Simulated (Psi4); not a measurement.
**Run report: AgH, polarizability calculation**

The run: polarizability calculation of AgH. Method and program: SVWN-RPA/STO-3G, RKS, DKH3 (Psi4 1.11).

The run did not end well.

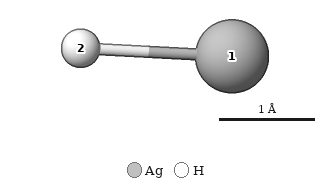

Fig. 1: The input geometry (ball-and-stick view, seen at a tilt; atoms are numbered from 1 in the order of the input). Sticks mark near contacts. Bond lengths as drawn: Ag–H 1.62 Å.

### The input (input.dat)
```
memory 1600 MB

molecule {
  0 1
  Ag     0.000000     0.000000     0.000000
  H      0.000000     0.000000     1.618100
  symmetry c1
}

set reference rks
set dft_radial_points 5
set dft_spherical_points 26
set maxiter 60
set scf_type pk
set relativistic dkh
set dkh_order 3

properties('svwn/STO-3G', properties=['dipole_polarizabilities'])
```

Run on 1 thread of Intel Xeon (Sapphire Rapids), 16 GiB of memory available, shared host.

Launched with:
```bash
psi4 input.dat output.dat -n 1
```

### What the program printed
```
Psi4 1.11 release

   => Loading Basis Set <=

    Name: STO-3G
    Role: ORBITAL
    Keyword: BASIS

         ---------------------------------------------------------
                                   SCF
                              RKS Reference
                        1 Threads,   1525 MiB Core
         ---------------------------------------------------------

  ==> Geometry <==

    Molecular point group: c1
    Full point group: C_inf_v

    Geometry (in Angstrom), charge = 0, multiplicity = 1:

       Center              X                  Y                   Z               Mass
    ------------   -----------------  -----------------  -----------------  -----------------
         AG           0.000000000000     0.000000000000    -0.015111830312   106.905091600000
         H            0.000000000000     0.000000000000     1.602988169688     1.007825032230

  Running in c1 symmetry.

  Rotational constants: A = ************  B =      6.44875  C =      6.44875 [cm^-1]
  Rotational constants: A = ************  B = 193328.72338  C = 193328.72338 [MHz]
  Nuclear repulsion =   15.370699525054075

  Charge       = 0
  Multiplicity = 1
  Electrons    = 48
  Nalpha       = 24
  Nbeta        = 24

  ==> Algorithm <==

  SCF Algorithm Type is PK.
  DIIS enabled.
  MOM disabled.
  Fractional occupation disabled.
  Guess Type is SAD.
  Energy threshold   = 1.00e-06
  Density threshold  = 1.00e-06
  Integral threshold = 1.00e-12

  ==> Primary Basis <==

  Basis Set: STO-3G
    Blend: STO-3G
    Number of shells: 12
    Number of basis functions: 28
    Number of Cartesian functions: 30
    Spherical Harmonics?: true
    Max angular momentum: 2

  ==> DFT Potential <==

   => LibXC <=

    Version 7.1.2

   => Composite Functional: SVWN <=

    Slater exchange
    Vosko, Wilk & Nusair (VWN5_RPA)

    Deriv               =              1
    GGA                 =          FALSE
    Meta                =          FALSE

    Exchange Hybrid     =          FALSE
    MP2 Hybrid          =          FALSE

   => Exchange Functionals <=

    1.0000         XC_LDA_X

   => Correlation Functionals <=

    1.0000   XC_LDA_C_VWN_RPA

   => LibXC Density Thresholds  <==

    XC_LDA_C_VWN_RPA:  1.00E-15
    XC_LDA_X:  1.00E-15

   => Molecular Quadrature <=

    Radial Scheme          =       TREUTLER
    Pruning Scheme         =           NONE
    Nuclear Scheme         =       TREUTLER

    Blocking Scheme        =         OCTREE
    BS radius alpha        =              1
    Pruning alpha          =              1
    Radial Points          =              5
    Spherical Points       =             26
    Total Points           =            240
    Total Blocks           =              3
    Max Points             =            100
    Max Functions          =             28
    Weights Tolerance      =       1.00E-15

   => Loading Basis Set <=

    Name: (STO-3G AUX)
    Role: DECON
    Keyword: BASIS_RELATIVISTIC

  ==> Integral Setup <==

  Using in-core PK algorithm.
   Calculation information:
      Number of atoms:                   2
      Number of AO shells:              12
      Number of primitives:             36
      Number of atomic orbitals:        30
      Number of basis functions:        28

      Integral cutoff                 1.00e-12
      Number of threads:                 1

  Performing in-core PK
  Using 165242 doubles for integral storage.
  We computed 3081 shell quartets total.
  Whereas there are 3081 unique shell quartets.

  ==> DiskJK: Disk-Based J/K Matrices <==

    J tasked:                  Yes
    K tasked:                   No
    wK tasked:                  No
    Memory [MiB]:             1144
    Schwarz Cutoff:          1E-12

  Cached 100.0% of DFT collocation blocks in 0.000 [GiB].

    Computing 3-order Douglas-Kroll-Hess integrals.
    Adding Douglas-Kroll-Hess corrections to the potential integrals.
  Minimum eigenvalue in the overlap matrix is 3.0911096274E-01.
  Reciprocal condition number of the overlap matrix is 1.7212187253E-01.
    Using symmetric orthogonalization.

  ==> Pre-Iterations <==

  SCF Guess: Superposition of Atomic Densities via on-the-fly atomic UHF (no occupation information).

   -------------------------
    Irrep   Nso     Nmo
   -------------------------
     A         28      28
   -------------------------
    Total      28      28
   -------------------------

  ==> Iterations <==

                        Total Energy        Delta E     RMS |[F,P]|

   @RKS iter SAD: -5248.62423727808800   -5.24862e+03   0.00000e+00
   @RKS iter   1: -5250.11032565135429   -1.48609e+00   1.03599e-02 DIIS/ADIIS
   @RKS iter   2: -5243.29791062796357    6.81242e+00   7.74361e-02 DIIS/ADIIS
   @RKS iter   3: -5249.40820663184604   -6.11030e+00   3.08342e-02 DIIS/ADIIS
   @RKS iter   4: -5249.70488725931864   -2.96681e-01   2.21330e-02 DIIS/ADIIS
   @RKS iter   5: -5250.15345402868479   -4.48567e-01   1.52309e-02 DIIS/ADIIS
   @RKS iter   6: -5250.03517462230229    1.18279e-01   9.25742e-03 DIIS/ADIIS
   @RKS iter   7: -5250.37895485955141   -3.43780e-01   3.51339e-03 DIIS/ADIIS
   @RKS iter   8: -5250.02862609711246    3.50329e-01   7.81956e-03 DIIS/ADIIS
   @RKS iter   9: -5250.39387494148559   -3.65249e-01   3.30223e-03 DIIS/ADIIS
[... 41 lines of further cycles ...]
   @RKS iter  51: -5250.07111411699134    5.32760e-02   6.76770e-03 DIIS/ADIIS
   @RKS iter  52: -5250.10371976836814   -3.26057e-02   7.75198e-03 DIIS/ADIIS
   @RKS iter  53: -5250.08457885251119    1.91409e-02   7.29121e-03 DIIS/ADIIS
   @RKS iter  54: -5250.09344818510272   -8.86933e-03   7.55072e-03 DIIS/ADIIS
   @RKS iter  55: -5250.09610111012717   -2.65293e-03   7.63339e-03 DIIS/ADIIS
   @RKS iter  56: -5250.29513354251958   -1.99032e-01   7.88542e-03 DIIS/ADIIS
   @RKS iter  57: -5250.22407114655743    7.10624e-02   8.91171e-03 DIIS/ADIIS
   @RKS iter  58: -5250.19680234394127    2.72688e-02   8.96307e-03 DIIS/ADIIS
   @RKS iter  59: -5250.18989081911423    6.91152e-03   8.85335e-03 DIIS/ADIIS
   @RKS iter  60: -5250.35021387843790   -1.60323e-01   5.15240e-03 DIIS/ADIIS

PsiException: Could not converge SCF iterations in 60 iterations.

  Failed to converge.

psi4.driver.p4util.exceptions.SCFConvergenceError: Could not converge SCF iterations in 60 iterations.

Printing out the relevant lines from the Psithon --> Python processed input file:
    core.set_global_option("DFT_SPHERICAL_POINTS", 26)
    core.set_global_option("MAXITER", 60)
    core.set_global_option("SCF_TYPE", "pk")
    core.set_global_option("RELATIVISTIC", "dkh")
    core.set_global_option("DKH_ORDER", 3)
--> properties('svwn/STO-3G', properties=['dipole_polarizabilities'])

!------------------------------------------------------!
!                                                      !
!  Could not converge SCF iterations in 60 iterations. !
!                                                      !
!------------------------------------------------------!

    Psi4 run time: 0:00:00.81
```

### Outcome

| quantity | value |
| --- | --- |
| outcome | not converged |
| wall time | 1.8 s |
| peak memory | 0.19 GiB |

### What went wrong

Some settings of this run were drawn to be unusual or wrong (dft_radial_points set to 5; dft_spherical_points set to 26; maxiter set to 60). The run did not converge: “Could not converge SCF iterations in 60 iterations.” Its last values are not results.
